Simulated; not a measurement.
**Single-point calculation of Cr3I**

The run: single-point calculation of Cr3I (Pm-3m, 4 atoms in the cell). Method and program: DFT PBE, scalar-relativistic, plane waves, PAW, spin-polarised.

The structure was made by swapping elements on the sites of another compound; it need not be a known phase. It belongs to a series of runs on one base structure; here: anti-ReO3 type (Pm-3m, No. 221). Figures and captions count atoms from 1; the log counts them from 0 in places.

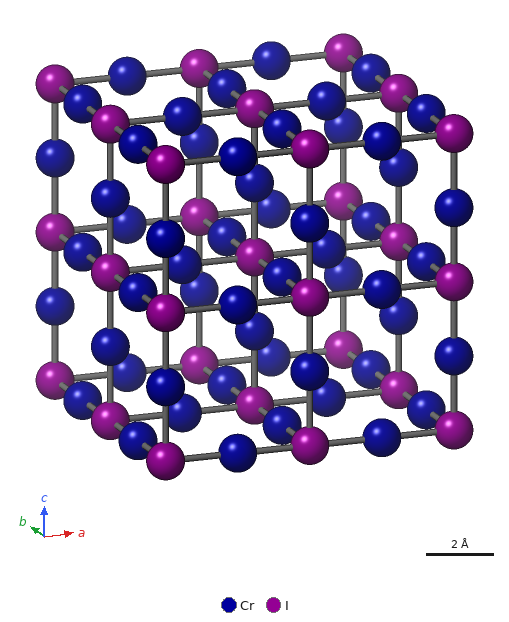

*The structure as given in the input (ball-and-stick view of the cell of the calculation, repeated 2 × 2 × 2, seen at an oblique angle).*

Near neighbours in the crystal (not all of them lie inside the picture): Cr has 2 I at 2.31 Å; I has 6 Cr at 2.31 Å.

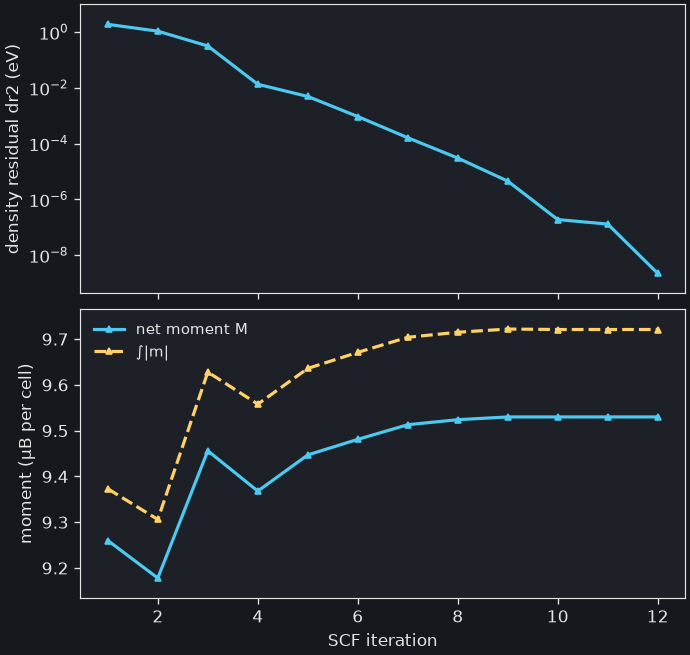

*Convergence of the self-consistent field: density residual dr2 and magnetic moment against the SCF iteration.*

The residual falls at every step. The net moment goes from 9.3 to 9.5 μB per cell.

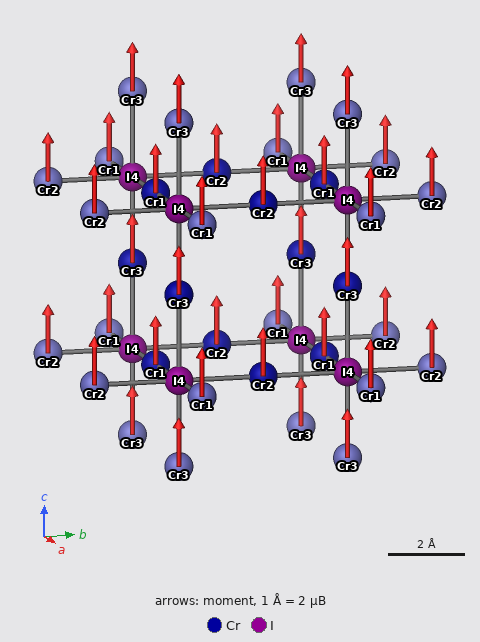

*Magnetic moments of the sites as red arrows (ball-and-stick view of the cell of the calculation, seen slightly off an axis; neighbours outside the cell are drawn fainter; atoms are numbered from 1 in the order of the input); small moments hardly show. The run is collinear, so the axis drawn is arbitrary.*

Site moments: all 3 Cr atoms (2.65 μB). They are counted near the atoms and needn't add up to the moment of the cell.

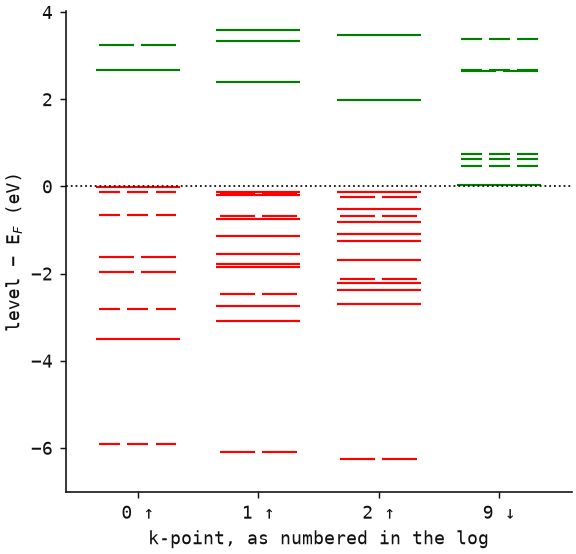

*Kohn–Sham levels near the Fermi level (dotted) at the few k-points that the log prints; levels within 0.02 eV of each other stand side by side.*

The system is metallic on the full mesh.

These pictures come from the run below.

The input
```yaml
crystal:
  lattice:
    - [4.6122307632, 0.0, 0.0]
    - [0.0, 4.6122307632, 0.0]
    - [0.0, 0.0, 4.6122307632]
  atoms:
    - { symbol: Cr, position: [0.5, 0.0, 0.0], spin: 3.0 }
    - { symbol: Cr, position: [0.0, 0.5, 0.0], spin: 3.0 }
    - { symbol: Cr, position: [0.0, 0.0, 0.5], spin: 3.0 }
    - { symbol: I, position: [0.0, 0.0, 0.0] }
basis:
  ecutwfc: 420
kpoints:
  mp_grid: { grid: [4, 4, 4] }
hamiltonian:
  xc: pbe
scf:
  occupations: { method: gaussian, width: 0.1 }
  lower_state_search: "off"
output:
  forces: true
  stress: true
  eigenvalues: true
  populations: true
magnetization:
  spin_polarized: true
```

Launched with:
```bash
dft run input.yaml --threads 1 --pin off --max-ram 2560MiB --backend cpu --events-out ev --progress --plain --runs-dir out
```

Log
```
Engine: dft, aarch64-unknown-linux-gnu
Pseudopotentials: kind: paw
Pseudopotential: Cr, paw, valence charge 14, recommended cutoff 420 eV (normal), Cr.paw
Pseudopotential: I, paw, valence charge 17, recommended cutoff 420 eV (normal), I.paw
Functional definition: PBE
  parameter kappa = 0.804
  parameter beta = 0.06672455060314922
  exchange = pbe_x(kappa = kappa, mu = beta*pi^2/3)
  correlation = pbe_c(beta = beta)
Crystal: 4 atoms, lattice volume = 98.114 Å³
Basis set: ecut = 420 eV, 1935 PW (Γ), exchange–correlation on 64×64×64 points (8 copies of the dense FFT grid, shifted against one another)
Bands: 41, of which v1, the nominal top of the filled ones, is band 30 counted from 1 (29 counted from 0)
Symmetry: 48 space group operations
Space group: Pm-3m (ITA 221), of the structure as read, at distance tolerance 4.6e-5 Å
Magnetic group: BNS 221.92 (UNI 1594), of the structure as read, at distance tolerance 4.6e-5 Å
k-points: 10 of 64
Non-local potential: Cr, projectors of the file, l = 0: 3, l = 1: 2, l = 2: 3, l = 3: 1
Non-local potential: I, projectors of the file, l = 0: 2, l = 1: 2, l = 2: 2, l = 3: 2
PAW form: soft (Blöchl's): semilocal exchange-correlation on the pseudo side does not see the compensation charge
PAW one-centre angular grid: Cr, 590 points (default); XC on 64 Gauss nodes
PAW one-centre angular grid: I, 590 points (default); XC on 64 Gauss nodes
Initial density: superposition of atomic densities (chi_scale 0.1, normalization cell, long waves kept (reshape's long-wave potential 0.00 eV rms))
Starting moments: Σ|m| = 9 μB on 3 of 4 sites
Initial wavefunctions: pseudopotential atomic-orbital guess
Functional: x = pbe(κ = 0.804, μ = 0.2195149727645171), c = pbe(β = 0.06672455060314922)
SCF iter   1: F=—  HF=-17635.435138 eV  |F-HF|=—  |Δ(HF+E_count)|=         —  Δρ=3.28e-2 (↑3.28e-2 ↓2.34e-2)  dr2=1.88e0  dr2_m=4.42e-1  M=9.260 μB ∫|m|=9.373 μB  β_m=0.30  ethr=3.10e-3  ⟨swp⟩=7.0  Hψ=3504  notcnv=0
Mixer restart at iter 1: flushing history
preconditioner: auto → Kerker (q_TF=auto, 2.507 Å⁻¹)  [metal: Δε(μ)=0.029 eV  Ē_g=6.134 eV  σ=0.100 eV  W_gap=0.16  n_scr=26 (ndim 8)  ℏωp=18.7 eV  f_vac=0.116  D(μ)=7.08/eV (n_scr^D=80)]
spin=Collinear: Kerker preconditioning applied to the charge; magnetization (m = ρ↑ − ρ↓) channel mixes plain (no charge-response kernel on spin).
spin-set hold released at iteration 1 (the charge has settled, or the pull on large starting moments outlasts its swing): the magnetisation degrees of freedom join the quasi-Newton model from the next iteration; the mixer history was flushed
SCF iter   2: F=—  HF=-17635.257724 eV  |F-HF|=—  |Δ(HF+E_count)|=   1.77e-1  Δρ=2.00e-2 (↑2.00e-2 ↓1.87e-2)  dr2=1.07e0  dr2_m=1.98e-1  M=9.178 μB ∫|m|=9.306 μB  β_m=0.60  ethr=3.10e-3  ⟨swp⟩=2.0  Hψ=1139  notcnv=0  defer=49
SCF iter   3: F=—  HF=-17635.155378 eV  |F-HF|=—  |Δ(HF+E_count)|=   1.02e-1  Δρ=1.96e-2 (↑1.96e-2 ↓5.53e-3)  dr2=3.15e-1  dr2_m=1.07e-1  M=9.456 μB ∫|m|=9.628 μB  β_m=0.52  ethr=1.81e-3  ⟨swp⟩=2.8  Hψ=1234  notcnv=0  defer=50
SCF iter   4: F=—  HF=-17635.101034 eV  |F-HF|=—  |Δ(HF+E_count)|=   5.43e-2  Δρ=2.46e-3 (↑2.11e-3 ↓2.46e-3)  dr2=1.33e-2  dr2_m=2.65e-3  M=9.368 μB ∫|m|=9.558 μB  β_m=0.72  ethr=5.34e-4  ⟨swp⟩=2.6  Hψ=1467  notcnv=0  defer=53
SCF iter   5: F=—  HF=-17635.102370 eV  |F-HF|=—  |Δ(HF+E_count)|=   1.34e-3  Δρ=2.21e-3 (↑2.21e-3 ↓8.12e-4)  dr2=4.87e-3  dr2_m=1.46e-3  M=9.447 μB ∫|m|=9.636 μB  β_m=0.86  ethr=2.26e-5  ⟨swp⟩=2.0  Hψ=1268  notcnv=0  defer=53
SCF iter   6: F=—  HF=-17635.102984 eV  |F-HF|=—  |Δ(HF+E_count)|=   6.14e-4  Δρ=6.97e-4 (↑6.97e-4 ↓4.88e-4)  dr2=9.28e-4  dr2_m=2.16e-4  M=9.481 μB ∫|m|=9.671 μB  β_m=0.93  ethr=8.25e-6  ⟨swp⟩=2.1  Hψ=978  notcnv=0  defer=53
SCF iter   7: F=—  HF=-17635.103367 eV  |F-HF|=—  |Δ(HF+E_count)|=   3.83e-4  Δρ=1.61e-4 (↑1.56e-4 ↓1.61e-4)  dr2=1.61e-4  dr2_m=3.00e-6  M=9.513 μB ∫|m|=9.704 μB  β_m=0.97  ethr=1.57e-6  ⟨swp⟩=2.1  Hψ=1025  notcnv=0  defer=53
SCF iter   8: F=—  HF=-17635.103497 eV  |F-HF|=—  |Δ(HF+E_count)|=   1.30e-4  Δρ=9.75e-5 (↑9.75e-5 ↓5.84e-5)  dr2=3.01e-5  dr2_m=1.09e-6  M=9.524 μB ∫|m|=9.715 μB  β_m=0.98  ethr=2.73e-7  ⟨swp⟩=2.1  Hψ=940  notcnv=0  defer=53
SCF iter   9: F=—  HF=-17635.103516 eV  |F-HF|=—  |Δ(HF+E_count)|=   1.89e-5  Δρ=3.73e-5 (↑3.73e-5 ↓2.68e-5)  dr2=4.48e-6  dr2_m=7.31e-8  M=9.530 μB ∫|m|=9.722 μB  β_m=0.99  ethr=5.09e-8  ⟨swp⟩=2.1  Hψ=944  notcnv=0  defer=53
SCF iter  10: F=—  HF=-17635.103519 eV  |F-HF|=—  |Δ(HF+E_count)|=   2.22e-6  Δρ=1.18e-5 (↑1.18e-5 ↓6.56e-6)  dr2=1.87e-7  dr2_m=4.65e-8  M=9.530 μB ∫|m|=9.721 μB  β_m=1.00  ethr=7.60e-9  ⟨swp⟩=2.0  Hψ=969  notcnv=0  defer=53
SCF iter  11: F=—  HF=-17635.103519 eV  |F-HF|=—  |Δ(HF+E_count)|=   1.97e-7  Δρ=9.97e-6 (↑9.97e-6 ↓2.51e-6)  dr2=1.29e-7  dr2_m=1.82e-8  M=9.530 μB ∫|m|=9.721 μB  β_m=0.98  ethr=1.69e-10  ⟨swp⟩=11.2  Hψ=3601  notcnv=0
SCF iter  12: F=-17635.103519 eV  HF=-17635.103519 eV  |F-HF|=1.93e-9  |Δ(HF+E_count)|=   8.04e-9  Δρ=8.32e-7 (↑6.84e-7 ↓8.32e-7)  dr2=2.20e-9  dr2_m=4.56e-11  M=9.530 μB ∫|m|=9.721 μB  ethr=1.69e-10  ⟨swp⟩=4.1  Hψ=2391  notcnv=0
SCF 1 converged in 12 iterations: F = -17635.103519 eV  dr2 = 2.20e-9
  greatest PAW one-centre occupation: 1.000 electrons in one spin orbital (limit 2), on the Cr atom at site 1 (counted from 0), in its partial waves of l = 0
SCF converged after 12 iterations
Magnetization: 9.5302 μB (34.2651 up, 24.7349 down)
Absolute magnetization: 9.7202 μB (∫|ρ↑−ρ↓|, with the PAW one-centre terms)
Spin contamination: 0.1243 ħ² per cell (⟨S²⟩ above its minimum at these occupations)
Per-site moments (μB) at R_I (Å): [(2.6475274323212106, 0.95127259491), (2.6475274323212115, 0.95127259491), (2.64752743232121, 0.95127259491), (-0.025867415644160077, 0.95127259491)]
Free energy (F): -17635.103519 eV
Harris-Foulkes:  -17635.103519 eV  (|F-HF|=1.93e-9)
Internal energy: -17635.075005 eV  (E = F + TS)
E sigma→0 (E₀):  -17635.089262 eV
Entropy (-TS):   -0.028514 eV (-7.128 meV/atom)
Fermi energy:    9.278863 eV
--- Per-component energies (eV) ---
  E_band       = -1212.858674
  E_kinetic    = 1233.899977
  E_local      = -9020.974648  (includes V_loc(G=0)·N_el)
  E_nonlocal   = 171.703637
  E_hartree    = 4113.568612
  E_xc         = -543.214714
  E_vxc        = -658.036963  (∫ρ·V_xc dr)
  E_paw        = -8422.514369  (= ΣΔE_a)
  E_vpaw       = -1166.590534  (= ΣTr[D̂ρ^β])
  E_aug_tail   = 0.001129  (compensation charges beyond the density's cutoff)
  E_ewald      = -5167.544629
  E_smearing   = -0.028514  (= −TS)
  E_closure    = 0.000000  (closes the sum)
  Σ components = -17635.103519   (vs F -17635.103519, Δ=0.00e0)
--- Forces (eV/Å), atoms counted from 1 ---
  atom   1  Cr    -0.00000000    -0.00000000     0.00000000
  atom   2  Cr     0.00000000    -0.00000000    -0.00000000
  atom   3  Cr     0.00000000    -0.00000000     0.00000000
  atom   4  I     -0.00000000     0.00000000    -0.00000000
  max |Σ_I F_I| component: 5.71e-29 eV/Å
--- Stress (GPa, compression-positive) ---
       18.387037      -0.000000       0.000000
       -0.000000      18.387037       0.000000
        0.000000       0.000000      18.387037
  P = ⅓ Tr σ = 18.3870 GPa (183.870 kbar)
--- Band table (eV; the first three rows and the last of 20) ---
  k-point 0 ↑: bands = ["-63.0029", "-62.9947", "-62.9947", "-38.6765", "-38.6765", "-38.5689", "-38.5689", "-38.5689", "-34.5741", "-34.5741", "-34.5741", "-34.3828", "-34.3828", "-34.3828", "-34.3802", "-34.3802", "-34.3802", "-7.8087", "3.3751", "3.3751", "3.3751", "5.7859", "6.4722", "6.4722", "6.4722", "7.3155", "7.3155", "7.6587", "7.6587", "8.6127", "8.6127", "8.6127", "9.1449", "9.1449", "9.1449", "9.2588", "11.9522", "12.5264", "12.5264", "14.5736", "14.5736"]
  k-point 1 ↑: bands = ["-63.0017", "-62.9954", "-62.9947", "-38.7029", "-38.6765", "-38.5697", "-38.5697", "-38.5688", "-34.5729", "-34.5729", "-34.5396", "-34.3848", "-34.3823", "-34.3823", "-34.3804", "-34.3804", "-34.3803", "-7.6239", "2.0856", "3.1911", "3.1911", "6.1800", "6.5240", "6.8204", "6.8204", "7.4290", "7.4982", "7.7341", "8.1371", "8.5373", "8.5973", "8.5973", "9.0764", "9.0994", "9.0994", "9.1452", "11.6666", "12.6118", "12.8653", "14.4914", "14.4914"]
  k-point 2 ↑: bands = ["-63.0002", "-62.9964", "-62.9947", "-38.7289", "-38.6765", "-38.5705", "-38.5705", "-38.5688", "-34.5718", "-34.5718", "-34.5045", "-34.3879", "-34.3815", "-34.3815", "-34.3808", "-34.3808", "-34.3805", "-7.4204", "1.1331", "3.0323", "3.0323", "6.5796", "6.9127", "7.0523", "7.1597", "7.1597", "7.5904", "8.0275", "8.1948", "8.4580", "8.5998", "8.5998", "8.7671", "9.0358", "9.0358", "9.1455", "11.2603", "12.7542", "13.4032", "14.1567", "14.1567"]
  k-point 9 ↓: bands = ["-60.0600", "-60.0600", "-60.0600", "-38.7192", "-38.7192", "-38.5920", "-38.5920", "-38.5920", "-32.2545", "-32.0409", "-32.0409", "-31.2705", "-31.2705", "-31.2705", "-31.2253", "-31.2253", "-31.2253", "-6.5016", "1.4625", "1.4625", "1.4625", "9.3144", "9.7499", "9.7499", "9.7499", "9.9117", "9.9117", "9.9117", "10.0130", "10.0130", "10.0130", "11.9172", "11.9172", "11.9592", "11.9592", "11.9592", "12.6630", "12.6630", "12.6630", "15.4958", "18.2293"]
--- Löwdin populations: 4 sites ---
  site symbol       q [e]    m [muB]
     0     Cr     13.9875     3.2306
     1     Cr     13.9875     3.2306
     2     Cr     13.9875     3.2306
     3      I     16.2551    -0.0881
  spilling = 0.013260 (of n_electrons = 59.000000)
```

File populations.tsv
```
# site	symbol	l	j	q_up	q_dn
# orbitals = lowdin
# n_electrons = 59.000000
# spilling = 0.013260
0	Cr	0_3S	-	0.997023	0.997394
0	Cr	0_4S	-	0.320865	0.289592
0	Cr	1_3P	-	2.997748	2.997202
0	Cr	2_3D	-	4.293407	1.094282
1	Cr	0_3S	-	0.997023	0.997394
1	Cr	0_4S	-	0.320865	0.289592
1	Cr	1_3P	-	2.997748	2.997202
1	Cr	2_3D	-	4.293407	1.094282
2	Cr	0_3S	-	0.997023	0.997394
2	Cr	0_4S	-	0.320865	0.289592
2	Cr	1_3P	-	2.997748	2.997202
2	Cr	2_3D	-	4.293407	1.094282
3	I	0_5S	-	0.823482	0.829935
3	I	1_5P	-	2.261314	2.345315
3	I	2_4D	-	4.998710	4.996373
```

Results in brief

```json
{"quantity": "outcome", "value": "converged"}
{"quantity": "space group (tolerance 0.01 Å)", "value": "Pm-3m (221)"}
{"quantity": "electrons treated", "value": "59"}
{"quantity": "free energy", "value": "−17635.1035 eV"}
{"quantity": "Fermi energy", "value": "9.279 eV"}
{"quantity": "gap on the k-point mesh", "value": "none (metallic)"}
{"quantity": "net moment of the cell", "value": "9.53 μB"}
{"quantity": "integrated absolute moment", "value": "9.72 μB"}
{"quantity": "pressure", "value": "18.39 GPa"}
{"quantity": "largest force (length of the vector)", "value": "under 0.001 eV/Å"}
{"quantity": "hardware", "value": "1 thread of Arm Neoverse V2, 24 GiB of memory available, shared host"}
{"quantity": "wall time", "value": "7.1 s"}
{"quantity": "peak memory", "value": "0.38 GiB"}
```

Remarks

The cell is under a pressure of 18.4 GPa at this level, so it is not at its equilibrium volume.
